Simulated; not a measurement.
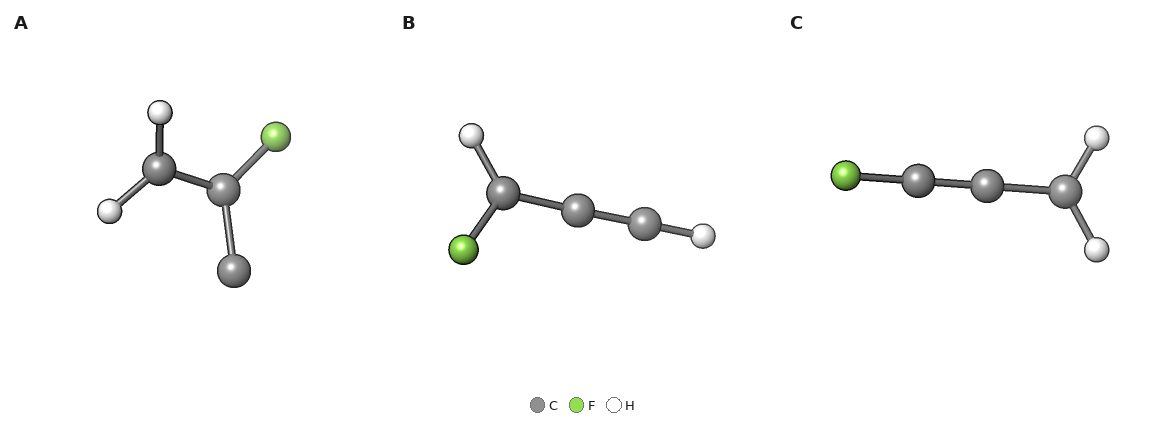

3 stationary structures of one formula. Charge 0, doublet. Geometries: PBE0-D4/def2-TZVP. Electronic energies: UHF-CCSD(T) (frozen core)/def2-TZVPP, without zero-point energy. No frequency run is at hand to confirm each as a minimum.

> Rank them by energy, lowest first.

B is lowest (Cs); C lies 13.7 kcal/mol above it, A lies 51.0 kcal/mol above it (C1).

The determinant isn't a pure spin state (⟨S²⟩ up to 0.98).

Run times: 3 timed runs behind this (CCSD(T)/def2-TZVPP; inputs of 6 atoms) needed 86 to 98 s of wall time each, on 2 threads of Arm Neoverse V1. The hosts were shared, so the times are rough. The program was a development build.
